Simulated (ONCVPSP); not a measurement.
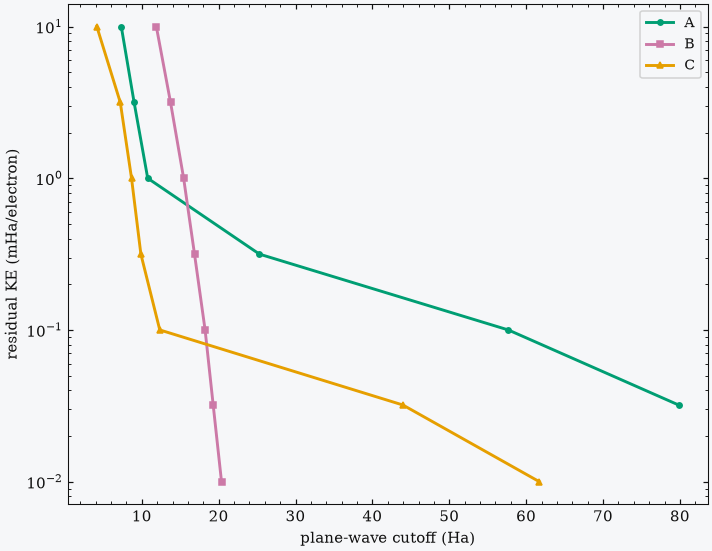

The residual kinetic energy of the 6s wave for 3 variants of one potential.

Base settings:

ONCVPSP 4.0.1 input (lines: element, Z, core and valence counts, functional; n l f; lmax; l rc ep ncon nbas qcut; lloc lpopt rc5 dvloc0; l nproj debl; icmod fcfact rcfact), revPBE, scalar-relativistic:

```
  Es 99.00   13    4  -102130      upf
    1    0    2.00
    2    0    2.00
    2    1    6.00
    3    0    2.00
    3    1    6.00
    3    2   10.00
    4    0    2.00
    4    1    6.00
    4    2   10.00
    4    3   14.00
    5    0    2.00
    5    1    6.00
    5    2   10.00
    5    3   11.00
    6    0    2.00
    6    1    6.00
    7    0    2.00
    3
    0    2.00    0.00    3    8    4.70
    1    2.30    0.00    4    8    6.30
    2    1.75    0.30    3    7    5.80
    3    1.05    0.00    4    7    9.70
    4    5    1.05    0.00
    0    2    2.50
    1    1    0.90
    2    2    2.40
    3    1    0.80
    3    5.00    1.80
```

In the d channel the program set the typed energies aside and used 0.050, 2.450 Ha.

Question: Match the curves to these variants:
1. base
2. s: qcut 6.9; p: qcut 9.3; d: qcut 8.5; f: qcut 14.3
3. all radii scaled by 0.90 (s 1.80, p 2.06, d 1.56, f 0.94 bohr)

Answer: A = 3, B = 2, C = 1.

Question: What did the other tests of these runs give?

Answer: A: loose cutoff 218 Ha; bound ghosts flagged s, p; 1 of 4 tests not solved. B: loose cutoff 84 Ha; bound ghosts flagged s, p; 1 of 4 tests not solved. C: loose cutoff 175 Ha; bound ghosts flagged s, p; 1 of 4 tests not solved. The loose cutoff is the first of the cutoffs at which the residual kinetic energy of the hardest occupied pseudo-wave falls to 1 and 0.1 mHa per electron.

Time and hardware: 3 timed runs behind this took 6.6 to 6.7 s of wall time each, on one thread (processor not recorded).
